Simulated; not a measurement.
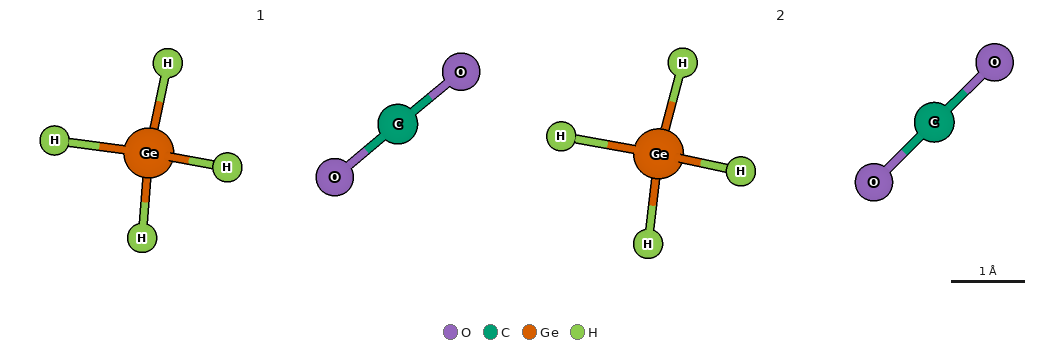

Two geometries of CH$_{4}$GeO$_{2}$ (coarse preliminary run), drawn at one scale. One is the start of a relaxation, the other its converged end. A ball-and-stick model, seen at a tilt.

These are results of an electronic-structure code, RKS PBE-D4/def2-SVP, not measurements. Set-up: force threshold 0.03 eV/Å; at most 250 steps.

Q: Which of the two is the end point?

A: Structure 2 is the relaxed one. The largest move after the best rigid fit is that of an O atom, 0.31 Å. By element the largest moves are O 0.31 Å, C 0.25 Å, H 0.22 Å, Ge 0.16 Å. Some distances before and after: Ge–H 1.484 → 1.548 Å, C–O 1.143 → 1.173 Å. The energy falls by 0.307 eV in 6 geometry steps. Largest force component: 2.8 eV/Å at the start, 0.013 eV/Å at the end.

Limits of the set-up: the start holds two separate molecules, 2.8 Å apart at their closest, whose relative position is a soft coordinate.

Cost: the run behind this (8 atoms in its input) took 6 s on 4 threads of Arm Neoverse V1. The command was `dft run in.yaml --threads 4 --pin off --events-out ev --progress --plain --max-ram 9574MiB`. The host was shared, so the time is rough. The program was a development build.
